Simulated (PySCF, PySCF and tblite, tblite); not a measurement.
**C₇H₁₀O: conformers and averaged spectra**

Aim: find the conformers of C₇H₁₀O (`O=C(C1CC1)C1CC1`), weigh them, and average their properties.

Programs: PySCF 2.14.0 with density-fitted response routines of our own, and tblite 0.8.0. All values are computed, except where a source is named. Atoms count from 0 throughout.

## Step 1: The molecule as given

18 atoms, charge 0, multiplicity 1; geometry from: MMFF94s geometry.

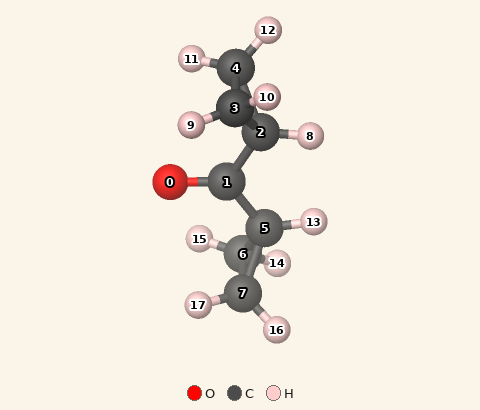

The starting geometry (oxygen red, carbon dark grey, hydrogen pink), atoms numbered.

## Step 2: GFN2-xTB relaxation, conformer 1

Job settings and geometry (Å):

```
{"job": {"xc": "GFN2-xTB", "basis": "xTB", "kind": "relax"}, "charge": 0, "multiplicity": 1}
O      0.208300    -0.747000    -1.377700
C      0.039200    -0.161500    -0.318000
C      1.211600     0.226300     0.546100
C      2.495200     0.681600    -0.107600
C      2.428100    -0.651000     0.615000
C     -1.317800     0.175600     0.203000
C     -2.475000    -0.750300    -0.054300
C     -2.402800     0.575100    -0.752100
H      0.941400     0.733100     1.467000
H      2.561200     0.662500    -1.177600
H      3.046500     1.475200     0.371400
H      2.450100    -1.550200     0.000200
H      2.932300    -0.743900     1.569800
H     -1.316400     0.686700     1.161000
H     -3.215500    -0.867600     0.736600
H     -2.304400    -1.646500    -0.627900
H     -3.099100     1.350000    -0.447400
H     -2.191500     0.558200    -1.819200
```

Run with:

```bash
$ OMP_NUM_THREADS=1 python ens_run.py task.json out
```

One launch serves the whole session.

Output:

```text
step      E/eV     max force
  0    -655.65794    1.096
  1    -655.69430    0.923
  2    -655.70580    0.325
  3    -655.70985    0.115
  4    -655.71219    0.112
  5    -655.71441    0.129
  6    -655.71894    0.210
  7    -655.72418    0.222
  8    -655.72808    0.125
  9    -655.72994    0.091
 10    -655.73097    0.087
 11    -655.73175    0.066
 12    -655.73231    0.052
 13    -655.73266    0.044
 14    -655.73299    0.053
 15    -655.73348    0.059
 16    -655.73414    0.059
 17    -655.73488    0.055
 18    -655.73557    0.056
 19    -655.73621    0.059
 20    -655.73684    0.065
 21    -655.73745    0.055
 22    -655.73798    0.052
 23    -655.73837    0.035
 24    -655.73837    0.035
 25    -655.73852    0.028
 26    -655.73876    0.044
 27    -655.73882    0.037
 28    -655.73888    0.025
 29    -655.73896    0.015
 30    -655.73898    0.011
 31    -655.73901    0.011
 32    -655.73903    0.012
 33    -655.73904    0.008
 34    -655.73905    0.006
 35    -655.73905    0.006
 36    -655.73906    0.007
 37    -655.73906    0.006
 38    -655.73907    0.007
 39    -655.73908    0.008
 40    -655.73908    0.007
 41    -655.73909    0.004
 42    -655.73909    0.005
 43    -655.73909    0.005
 44    -655.73910    0.005
 45    -655.73910    0.005
 46    -655.73911    0.006
 47    -655.73911    0.005
 48    -655.73911    0.004
```

The energy fell by 0.081 eV, and the atoms moved 0.07 Å (root mean square).

## Step 3: DFT optimisation, start 1: PBE0-D3(BJ)/def2-SVP

Job settings and geometry (Å):

```
{"job": {"kind": "geom", "xc": "PBE0", "basis": "def2-SVP", "d3": "d3bj", "grid": 1, "maxiter": 40}, "charge": 0, "multiplicity": 1}
O      0.193344    -0.722740    -1.332236
C      0.039441    -0.148261    -0.274172
C      1.184319     0.251622     0.582322
C      2.465418     0.656093    -0.112899
C      2.398851    -0.650104     0.586096
C     -1.305973     0.200347     0.247948
C     -2.441306    -0.749806    -0.062521
C     -2.374214     0.556003    -0.762203
H      0.931736     0.757803     1.504284
H      2.444421     0.649163    -1.192013
H      3.038691     1.460286     0.322139
H      2.333184    -1.541086    -0.019589
H      2.924054    -0.777486     1.520127
H     -1.325854     0.711904     1.200749
H     -3.188778    -0.903087     0.700643
H     -2.182689    -1.634170    -0.624643
H     -3.073462     1.334325    -0.497946
H     -2.069942     0.555511    -1.797746
```

Output:

```text
step      E/eV     max force
  0     -9450.32628   0.5268
  1     -9450.36809   0.1213
  2     -9450.36899   0.0121
```

It took 39 s on 1 thread of Arm Neoverse V1, shared host; peak memory 0.63 GiB.

Gain 0.043 eV; displacement 0.04 Å root mean square.

## Step 4: DFT optimisation, start 2: PBE0-D3(BJ)/def2-SVP

Job settings and geometry (Å):

```
{"job": {"kind": "geom", "xc": "PBE0", "basis": "def2-SVP", "d3": "d3bj", "grid": 1, "maxiter": 40}, "charge": 0, "multiplicity": 1}
O     -0.228280     0.413351    -1.847742
C     -0.033449    -0.096604    -0.752514
C      1.305522    -0.615774    -0.377440
C      2.027342    -0.091432     0.841704
C      2.519869     0.271083    -0.527704
C     -1.117152    -0.255707     0.255487
C     -2.555155    -0.396057    -0.184498
C     -2.100091     0.866999     0.488593
H      1.448734    -1.660855    -0.632848
H      1.563521     0.692705     1.429878
H      2.615551    -0.792300     1.423050
H      2.370100     1.287725    -0.875903
H      3.436733    -0.185381    -0.882361
H     -0.832900    -0.830021     1.132593
H     -3.194778    -1.069473     0.373522
H     -2.777498    -0.349979    -1.245634
H     -2.430860     1.051468     1.503701
H     -2.017210     1.760251    -0.121885
```

Output:

```text
step      E/eV     max force
  0     -9450.02494   1.5340
  1     -9450.11317   0.6046
  2     -9450.14010   0.6867
  3     -9450.15698   0.3932
  4     -9450.18419   0.3648
  5     -9450.19276   1.0494
  6     -9450.23717   1.0629
  7     -9450.24539   0.5583
  8     -9450.27170   0.8573
  9     -9450.10442   1.9305
 10     -9450.29418   0.2028
 11     -9450.30254   0.4186
 12     -9450.31794   0.1474
 13     -9450.32549   0.3793
 14     -9450.33336   0.3815
 15     -9450.34521   0.2556
 16     -9450.34717   0.3659
 17     -9450.34237   0.6222
 18     -9450.32281   0.9413
 19     -9450.35243   0.2671
 20     -9450.35459   0.3537
 21     -9450.35576   0.2185
 22     -9450.35751   0.2093
 23     -9450.35840   0.1429
 24     -9450.35987   0.1173
 25     -9450.36017   0.1517
 26     -9450.36065   0.1936
 27     -9450.36125   0.1244
 28     -9450.36188   0.1092
 29     -9450.36219   0.1095
 30     -9450.36249   0.0433
 31     -9450.36300   0.0704
 32     -9450.36380   0.0720
 33     -9450.36463   0.0974
 34     -9450.36534   0.0933
 35     -9450.36593   0.0535
 36     -9450.36622   0.0336
 37     -9450.36632   0.0420
 38     -9450.36642   0.0232
```

Run time: 7.9 min. Hardware: 1 thread of Arm Neoverse V1, shared host; peak memory 0.64 GiB.

Relaxing gained 0.341 eV and moved the atoms by 0.96 Å on average (rms).

## Step 5: DFT optimisation, start 3: PBE0-D3(BJ)/def2-SVP

Job settings and geometry (Å):

```
{"job": {"kind": "geom", "xc": "PBE0", "basis": "def2-SVP", "d3": "d3bj", "grid": 1, "maxiter": 40}, "charge": 0, "multiplicity": 1}
O     -0.192864    -1.111808    -1.937173
C     -0.086032    -0.495953    -0.886092
C     -1.130160     0.461370    -0.446133
C     -1.713761     0.405121     0.945577
C     -2.543049    -0.027320    -0.227391
C      1.092462    -0.678685    -0.004051
C      1.871202     0.502490     0.524154
C      2.473636    -0.372832    -0.534838
H     -1.034675     1.439284    -0.907338
H     -1.373631    -0.364000     1.629653
H     -1.964709     1.343811     1.426483
H     -2.743421    -1.085968    -0.353756
H     -3.353940     0.616019    -0.549104
H      1.015220    -1.551428     0.636647
H      2.273132     0.434180     1.528729
H      1.571320     1.503619     0.236045
H      3.280444    -1.039704    -0.253285
H      2.558826     0.021804    -1.541742
```

Output:

```text
step      E/eV     max force
  0     -9449.72863   1.7602
  1     -9449.80081   0.2989
  2     -9449.81124   0.3137
  3     -9449.82221   0.8427
  4     -9449.83353   0.5441
  5     -9449.84813   0.8399
  6     -9449.87980   0.5418
  7     -9449.77438   2.6104
  8     -9449.90421   0.2925
  9     -9449.92097   0.2556
 10     -9449.94529   0.2295
 11     -9449.96902   0.3768
 12     -9449.99430   0.3929
 13     -9450.02336   0.2645
 14     -9450.02273   0.6595
 15     -9450.04119   0.7542
 16     -9449.84191   2.9061
 17     -9450.07127   0.6027
 18     -9450.04863   1.5622
 19     -9450.08668   0.2248
 20     -9450.09084   0.4066
 21     -9450.10122   0.3065
 22     -9450.10607   0.5462
 23     -9450.12161   0.3259
 24     -9450.11651   0.7148
 25     -9450.12992   0.2656
 26     -9450.13889   0.3979
 27     -9450.14921   0.2946
 28     -9450.16302   0.2077
 29     -9450.18060   0.3986
 30     -9450.19715   0.2844
 31     -9450.20945   0.7600
 32     -9450.21626   0.6401
 33     -9450.12148   2.0127
 34     -9450.24148   0.7035
 35     -9450.25189   0.5361
 36     -9450.26143   0.6277
 37     -9450.27369   0.4801
 38     -9450.28872   0.4775
 39     -9450.30393   0.4121
 40     -9450.31709   0.5794
 41     -9450.30596   0.5200
 42     -9450.27889   0.8445
 43     -9450.33017   0.1423
 44     -9450.33248   0.1926
 45     -9450.33762   0.1562
 46     -9450.34148   0.1478
 47     -9450.34709   0.1405
 48     -9450.35461   0.1230
 49     -9450.36072   0.1737
 50     -9450.36510   0.1379
 51     -9450.36288   0.2344
 52     -9450.36588   0.1914
 53     -9450.36649   0.1418
 54     -9450.36749   0.0975
 55     -9450.36761   0.1390
 56     -9450.36806   0.0553
 57     -9450.36819   0.0470
 58     -9450.36841   0.0312
 59     -9450.36841   0.0564
 60     -9450.36851   0.0295
```

Run time: 12 min. Hardware: 1 thread of Arm Neoverse V1, shared host; peak memory 0.64 GiB.

Why it failed: The run ended before it met its thresholds. Numbers from the part that failed are no properties of the molecule.

## Step 6: Shieldings, conformer 1: wB97X-D/pcSseg-1 in chloroform

Job settings and geometry (Å):

```
{"job": {"xc": "wB97X-D", "basis": "pcSseg-1", "solvent": "chloroform", "kind": "nmr", "pop": true}, "charge": 0, "multiplicity": 1}
O      0.188320    -0.742277    -1.281195
C      0.033749    -0.151831    -0.229518
C      1.196011     0.251493     0.608461
C      2.456546     0.655955    -0.125668
C      2.410230    -0.649844     0.571146
C     -1.323891     0.201579     0.268416
C     -2.448325    -0.748864    -0.078572
C     -2.362669     0.555616    -0.774036
H      0.969352     0.763133     1.546731
H      2.385492     0.645280    -1.216406
H      3.043227     1.470587     0.305786
H      2.305785    -1.544053    -0.048763
H      2.965165    -0.776781     1.503739
H     -1.373078     0.719470     1.229092
H     -3.222901    -0.900784     0.676945
H     -2.149028    -1.636757    -0.641549
H     -3.074875     1.343899    -0.518380
H     -2.007871     0.550496    -1.807890
```

Output:

```text
coarse grid: 14888 points
cycle   1  E = -347.5868927683  dE =  1.683e+00  |g| = 8.167e-01  |ddm| = 3.696e+00
cycle   2  E = -347.4597040622  dE =  1.272e-01  |g| = 1.218e+00  |ddm| = 1.669e+00
cycle   3  E = -347.7200159289  dE = -2.603e-01  |g| = 5.204e-02  |ddm| = 1.048e+00
cycle   4  E = -347.7207028618  dE = -6.869e-04  |g| = 3.102e-02  |ddm| = 7.029e-02
cycle   5  E = -347.7209426653  dE = -2.398e-04  |g| = 5.765e-03  |ddm| = 3.119e-02
cycle   6  E = -347.7209560873  dE = -1.342e-05  |g| = 1.765e-03  |ddm| = 1.131e-02
cycle   7  E = -347.7209577358  dE = -1.648e-06  |g| = 6.780e-04  |ddm| = 5.603e-03
final grid: 143384 points
cycle   8  E = -347.7832314337  dE = -2.447e-04  |g| = 5.189e-03  |ddm| = 6.028e-02
cycle   9  E = -347.7832364657  dE = -5.032e-06  |g| = 3.576e-03  |ddm| = 1.061e-02
cycle  10  E = -347.7832392960  dE = -2.830e-06  |g| = 5.323e-04  |ddm| = 2.615e-03
cycle  11  E = -347.7832394044  dE = -1.083e-07  |g| = 1.427e-04  |ddm| = 1.182e-03
cycle  12  E = -347.7832394105  dE = -6.090e-09  |g| = 5.932e-05  |ddm| = 2.388e-04
cycle  13  E = -347.7832394117  dE = -1.194e-09  |g| = 2.539e-05  |ddm| = 1.317e-04
cycle  14  E = -347.7832394118  dE = -1.774e-10  |g| = 1.145e-05  |ddm| = 2.867e-05
converged SCF energy = -347.7832394118

GIAO shielding tensors (ppm)
atom      isotropic    diamagn.    paramagn.     s11        s22        s33       span
  0 O     -179.880     404.990    -584.870   -645.071   -321.887    427.318   1072.389
  1 C      -37.935     246.059    -283.994   -117.443    -99.892    103.529    220.972
  2 C      161.537     253.124     -91.587    121.661    145.304    217.646     95.985
  3 C      170.085     253.619     -83.534    142.104    170.761    197.391     55.286
  4 C      170.624     253.800     -83.176    143.269    170.924    197.678     54.408
  5 C      161.575     253.118     -91.543    121.778    145.325    217.623     95.845
  6 C      170.608     253.793     -83.186    143.232    170.930    197.662     54.430
  7 C      170.183     253.602     -83.419    142.309    170.817    197.424     55.115
  8 H       29.304      33.589      -4.285     23.129     29.182     35.603     12.474
  9 H       30.430      31.238      -0.808     25.079     28.246     37.965     12.886
 10 H       30.355      29.697       0.658     24.825     25.932     40.309     15.484
 11 H       30.374      31.258      -0.884     24.944     28.216     37.963     13.019
 12 H       30.364      29.670       0.694     24.811     25.947     40.335     15.525
 13 H       29.306      33.589      -4.283     23.125     29.185     35.608     12.482
 14 H       30.361      29.668       0.693     24.808     25.946     40.330     15.522
 15 H       30.378      31.248      -0.869     24.955     28.214     37.966     13.010
 16 H       30.356      29.690       0.666     24.823     25.932     40.312     15.489
 17 H       30.425      31.233      -0.808     25.073     28.235     37.968     12.895
```

Wall time 35 s (1 thread of Arm Neoverse V1, shared host); peak memory 1.2 GiB.

This run: HOMO -9.31 eV, LUMO 1.28 eV; dipole 3.41 D.

(Continued in part 2 of 2.)
